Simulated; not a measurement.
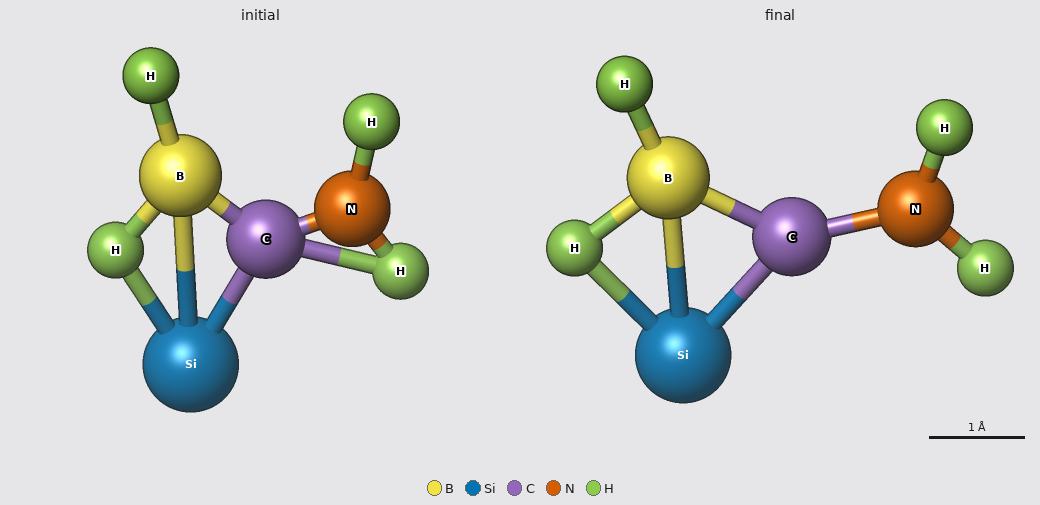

The structure of CH4BNSi before (left) and after (right) a relaxation, at one scale.

The picture is a ball-and-stick view, seen at a tilt.



These are results of RKS PBE-D4/def2-SVP, not measurements.

Input
```yaml
crystal:
  periodic: [false, false, false]
  atoms:
    - {symbol: B, position_ang: [0.153380, 0.866170, -0.151578]}
    - {symbol: Si, position_ang: [-1.752087, 0.091529, 0.781248]}
    - {symbol: C, position_ang: [-0.224808, -0.215185, 0.122964]}
    - {symbol: N, position_ang: [0.366053, -0.972377, -0.069514]}
    - {symbol: H, position_ang: [1.083135, 1.516769, -0.633350]}
    - {symbol: H, position_ang: [-0.821132, 1.249911, 0.250499]}
    - {symbol: H, position_ang: [1.318827, -0.857651, -0.514471]}
    - {symbol: H, position_ang: [-0.123367, -1.679165, 0.214203]}
basis:
  gaussian: {orbitals: def2-SVP}
hamiltonian: {xc: pbe, dispersion: d4}
relax: {f_tol: 0.03, max_steps: 250}
```

Launched with:
```bash
dft run in.yaml --threads 2 --pin off --events-out ev --progress --plain --max-ram 4352MiB
```

Question: Summarise the run.

Answer: After 8 geometry steps the energy has fallen by 1486.9 kJ/mol. Largest force component: 44 eV/Å at the start, 0.023 eV/Å at the end. H8 moves most after the best rigid fit: 0.68 Å. By element the largest moves are H 0.68 Å, N 0.46 Å, B 0.34 Å, Si 0.31 Å, C 0.07 Å. Some distances before and after: B1–N4 1.853 → 2.631 Å, C3–H8 1.470 → 2.074 Å, Si2–N4 2.518 → 3.005 Å, C3–N4 0.980 → 1.345 Å. Among the angles between lasting bonds that change: C3–B1–H6 87.2° → 111.2°, B1–H6–Si2 112.5° → 88.6°, B1–C3–Si2 102.4° → 79.5°.

Time and hardware: the run behind this (8 atoms in its input) needed 14 s of wall time on 2 threads of Arm Neoverse V1. The host was shared with other jobs. The program was a development build.
